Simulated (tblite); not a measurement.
# Frequency calculation, with input and output: C₄H₂F₇O (charge −1)

The run: frequency calculation of C₄H₂F₇O, charge −1, SMILES [O-]CC(F)(F)C(F)(F)C(F)(F)F. Method and program: GFN2-xTB harmonic vibrations, gas phase (tblite 0.8.0).

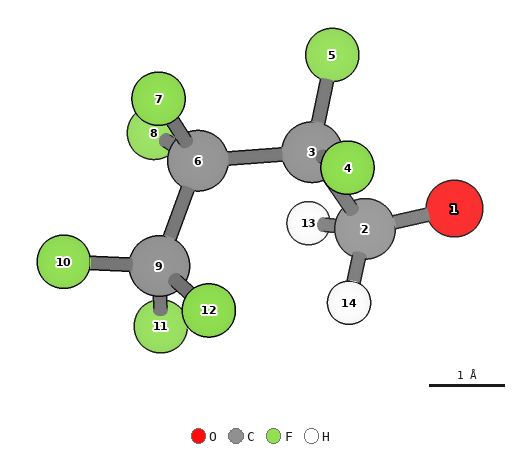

**Figure 1.** The structure as given in the input (ball-and-stick view, seen at a tilt; atoms are numbered from 1 in the order of the input).

Key numbers:

- outcome: converged
- total energy: −1278.1398 eV
- zero-point energy: 38.6100 kcal/mol
- hardware: 1 CPU thread, shared host
- wall time: 0.56 s
- peak memory: 0.48 GiB

Input file:
```
{"job": {"kind": "ir", "xc": "GFN2-xTB", "basis": "xTB"}, "charge": -1, "multiplicity": 1}
O      2.577845    -0.885429    -0.305031
C      1.334493    -0.755078    -0.466788
C      0.638018     0.442991     0.470653
F      0.571482     0.083725     1.791662
F      1.367472     1.593156     0.454770
C     -0.795580     0.830983     0.060404
F     -1.335905     1.784976     0.883678
F     -0.819296     1.384777    -1.174761
C     -1.798986    -0.340832     0.046962
F     -3.061359     0.126926     0.020886
F     -1.671755    -1.106966    -1.035266
F     -1.719806    -1.127846     1.115209
H      0.965947    -0.431376    -1.495672
H      0.666733    -1.628298    -0.160738
```

The first line tells a small driver script what to run in tblite; the rest is the geometry in Å.

Command:
```bash
OMP_NUM_THREADS=1 python <driver script> task.json out
```

What the program printed:
```
mode    cm-1     km/mol
  1      38.6      3.33
  2      58.6      0.42
  3      86.7      9.95
  4     119.1      9.55
  5     147.3      4.65
  6     184.5      3.28
  7     203.7      1.41
  8     230.8      1.11
  9     247.5     17.94
 10     253.4     19.51
 11     302.7      3.25
 12     331.7      0.86
 13     358.6      7.02
 14     423.9      4.29
 15     464.6     24.18
 16     497.6     56.12
 17     526.8     38.97
 18     575.7     19.09
 19     603.3     71.51
 20     674.4     42.98
 21     824.5     46.59
 22     937.6    159.33
 23     970.1    133.43
 24    1002.7    220.10
 25    1070.7     73.39
 26    1075.9    275.17
 27    1086.9     44.80
 28    1124.0    357.43
 29    1146.8     64.67
 30    1209.5     59.99
 31    1292.4     17.24
 32    1329.5    264.57
 33    1393.8    322.26
 34    1507.0    132.47
 35    2267.8    453.02
 36    2439.6    319.86
ZPE 161.545  H(298)-E 196.026  G(298)-E 62.347 kJ/mol  S 448.36 J/(mol K)
```

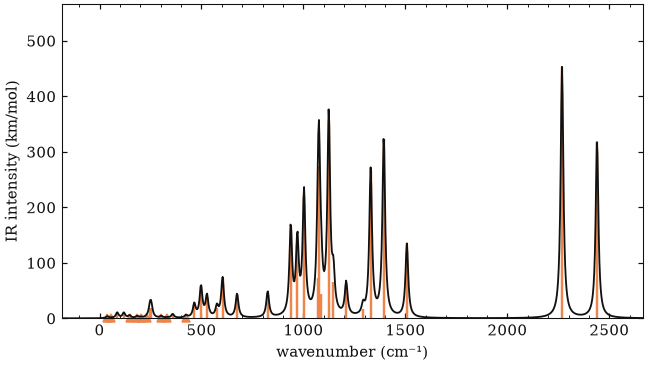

**Figure 2.** Harmonic infrared spectrum, unscaled: sticks (degenerate modes added up, dark ones marked on the axis) with a Lorentzian envelope of 16 cm⁻¹ full width, scaled to the tallest stick. 36 modes from 39 to 2440 cm⁻¹, none imaginary. The strongest line is at 2268 cm⁻¹ (453 km/mol).

Hardware: one thread of Arm Neoverse V1. The machine was shared with other jobs.
